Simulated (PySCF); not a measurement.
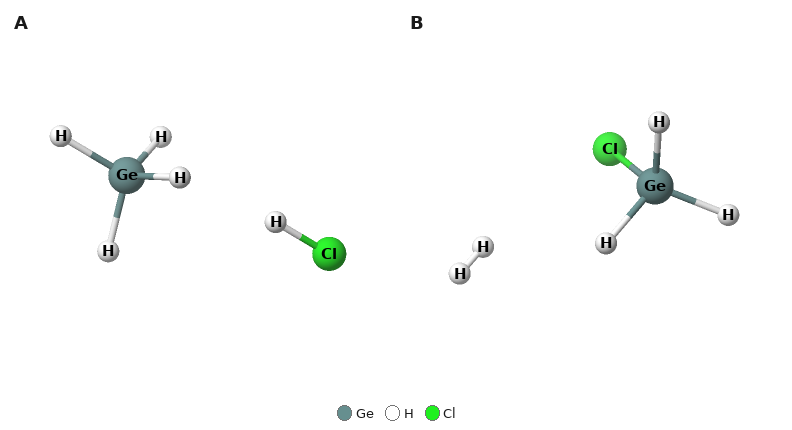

2 stationary structures of one formula. Geometries: PBE0-D4/def2-TZVP. Electronic energies: CCSD(T)/CBS (MP2 limit from def2-TZVPP and def2-QZVPP plus CCSD(T) − MP2) (PySCF 2.14.0), without zero-point energy. Each is one conformer, not always the lowest.

### Which structure is the most stable?

B is lowest; A lies 11.2 kcal/mol above it.

Give E(B) − E(A) in kcal/mol at these levels too: RHF/STO-3G; PBE0-D4/def2-TZVP; B3LYP-D4/6-31G; SPW92 (LDA)/def2-TZVPP; B3LYP-D4/def2-TZVPP; PBE0-D4/def2-TZVPP; BHLYP-D4/def2-TZVPP; RHF-MP2 (frozen core)/def2-QZVPP.

| level | E(B) − E(A) (kcal/mol) |
| --- | --- |
| RHF/STO-3G | −28.0 |
| PBE0-D4/def2-TZVP | −11.7 |
| B3LYP-D4/6-31G | −14.4 |
| SPW92 (LDA)/def2-TZVPP | −8.1 |
| B3LYP-D4/def2-TZVPP | −11.3 |
| PBE0-D4/def2-TZVPP | −11.0 |
| BHLYP-D4/def2-TZVPP | −11.7 |
| RHF-MP2 (frozen core)/def2-QZVPP | −12.7 |

Timing: 16 of the runs behind this (PySCF; inputs of 7 atoms) took 0.7 to 55 s of wall time each (median 3.9 s), on 4 threads of Intel Xeon at 2.6 GHz. The hosts were shared with other jobs.
